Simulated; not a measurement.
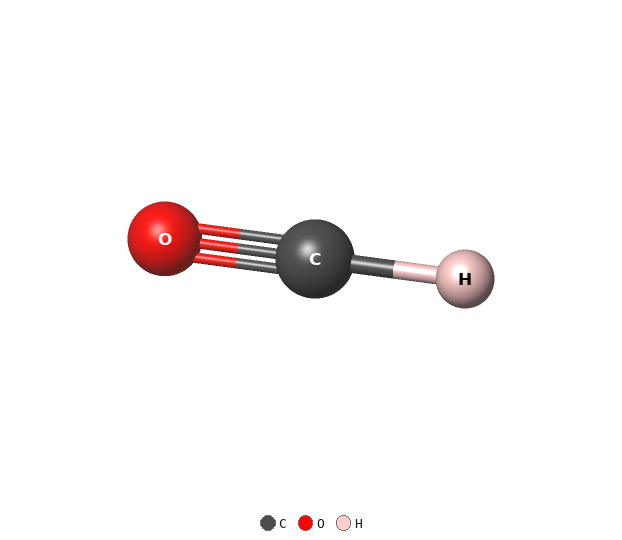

Starting geometry of the run.

Input:

```yaml
crystal:
  periodic: [false, false, false]
  atoms:
    - {symbol: C, position_ang: [-0.000018, -0.000647, -0.000032]}
    - {symbol: O, position_ang: [0.165192, 1.066446, 0.208329]}
    - {symbol: H, position_ang: [-0.165173, -1.065799, -0.208297]}
basis:
  gaussian: {orbitals: "6-31G*"}
total_charge: 1
hamiltonian: {xc: {name: PBE}}
md: {timestep: 0.5 fs, n_steps: 50, ensemble: nve, temperature: 300, initial_velocities: maxwell_boltzmann, seed: 898}
```

Command:

```sh
dft run in.yaml --threads 2 --pin off --events-out ev --progress --plain --max-ram 22528MiB --backend cpu
```

Result (its end):

```
mean field -3086.31965183 eV, -113.4201552221 hartree, gradient 1.2e-5 eV, S^2 0.000000; 0 other end points of the search recorded, 0 dependent functions left out
the calculation of the forces begins
reference -3086.31966391 eV, -113.4201556661 hartree; 7, 7 occupied and 25, 25 virtual orbitals, 342 factors
342 factors; their error is unknown
mean field -3086.31965183 eV, -113.4201552221 hartree, gradient 1.2e-5 eV, S^2 0.000000; 1 other end points of the search recorded, 0 dependent functions left out
the calculation of the forces begins
reference -3086.31966391 eV, -113.4201556661 hartree; 7, 7 occupied and 25, 25 virtual orbitals, 342 factors
md step    50: t =    25.00 fs  T =   150.5 K  F+E_penalty+E_count = -3086.31965183 eV  E_kin = 0.019454 eV  conserved = -3086.30019790 eV  (25 SCF iters)
Total energy: -3086.31966391 eV, -113.4201556661 hartree
Atom 0 at     0.004151    -0.030715     0.004268 Å, force     0.114731     2.767724     0.178738 eV/Å
Atom 1 at     0.165714     1.091101     0.209345 Å, force    -0.348091    -3.263002    -0.456052 eV/Å
Atom 2 at    -0.223136    -1.098841    -0.275666 Å, force     0.233360     0.495278     0.277313 eV/Å
Dipole moment:    -0.124738    -0.752121    -0.156419 e Å
```

Self-consistency was reached.

Run time: the run behind this (3 atoms in its input) took 6.5 s of wall time on 2 threads of AMD EPYC 7R13. The host was shared, and the program was a development build.
